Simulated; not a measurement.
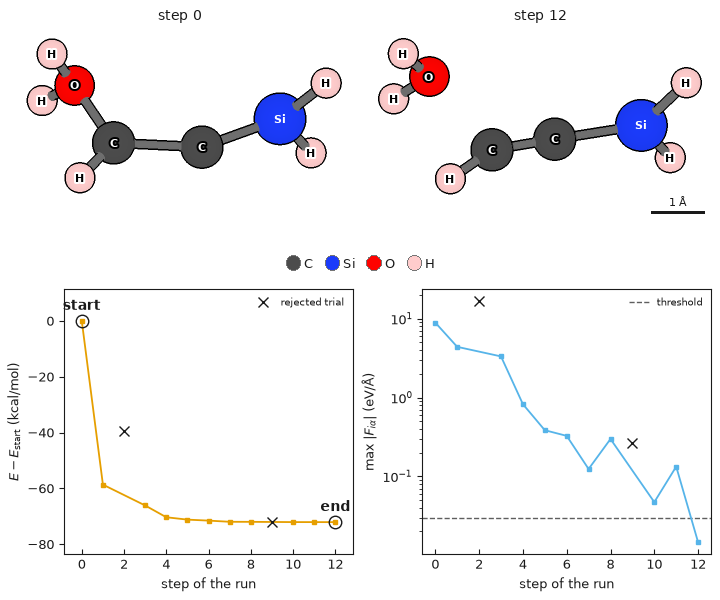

First and last geometry of a relaxation of C₂H₅OSi (charge +1), with the history of the run. Style: ball-and-stick. Shown at a tilt.



Level of theory: RKS PBE-D4/def2-SVP.

Input
```yaml
crystal:
  periodic: [false, false, false]
  atoms:
    - {symbol: C, position_ang: [0.117351, 0.430901, -0.866178]}
    - {symbol: Si, position_ang: [-0.389780, 2.051040, -0.904581]}
    - {symbol: C, position_ang: [0.378929, -1.078577, -0.112885]}
    - {symbol: O, position_ang: [0.015645, -1.251722, 1.305937]}
    - {symbol: H, position_ang: [0.578783, 3.088341, -0.856689]}
    - {symbol: H, position_ang: [-1.633041, 2.381082, -1.506058]}
    - {symbol: H, position_ang: [0.793776, -1.978799, -0.540806]}
    - {symbol: H, position_ang: [0.773157, -1.426008, 1.892783]}
    - {symbol: H, position_ang: [-0.699318, -1.895263, 1.458514]}
basis:
  gaussian: {orbitals: def2-SVP}
total_charge: 1
hamiltonian: {xc: pbe, dispersion: d4}
relax: {f_tol: 0.03, max_steps: 250}
```

Run as
```bash
dft run in.yaml --threads 2 --pin off --events-out ev --progress --plain --max-ram 4352MiB
```

Q: Read the history and describe the run.

A: It converged. After 10 accepted moves (12 points after the start) the energy has fallen by 72.1 kcal/mol. Largest force component: 8.9 eV/Å at the start, 0.015 eV/Å at the end. The line search rejected the trial steps at points 2, 9 of the run, counted from 0. C3 moves most after the best rigid fit: 0.38 Å. Largest moves by element: C 0.38 Å, O 0.22 Å, H 0.20 Å, Si 0.15 Å. Some distances before and after: C3–O4 1.475 → 2.005 Å, C1–C3 1.707 → 1.260 Å, Si2–H5 1.420 → 1.488 Å, C1–Si2 1.698 → 1.734 Å. Bonds break, among them: C3–O4 (1.47 → 2.00 Å). Among the angles between lasting bonds that change: Si2–C1–C3 154.1° → 179.3°, C1–C3–H7 128.4° → 153.4°, H8–O4–H9 111.0° → 104.8°. The run took 9 s on 2 threads of Intel Xeon 6975P-C, on a shared host.

```
step  E − E(0), kcal/mol  largest force component, eV/Å      note
   0                0.00                         8.9334          
   1              -58.63                         4.4035          
   2              -39.54                        16.8857  rejected
   3              -66.11                         3.3290          
   4              -70.32                         0.8248          
   5              -71.17                         0.3855          
   6              -71.52                         0.3267          
   7              -71.95                         0.1241          
   8              -71.97                         0.2982          
   9              -71.87                         0.2668  rejected
  10              -72.06                         0.0472          
  11              -72.06                         0.1331          
  12              -72.07                         0.0146
```
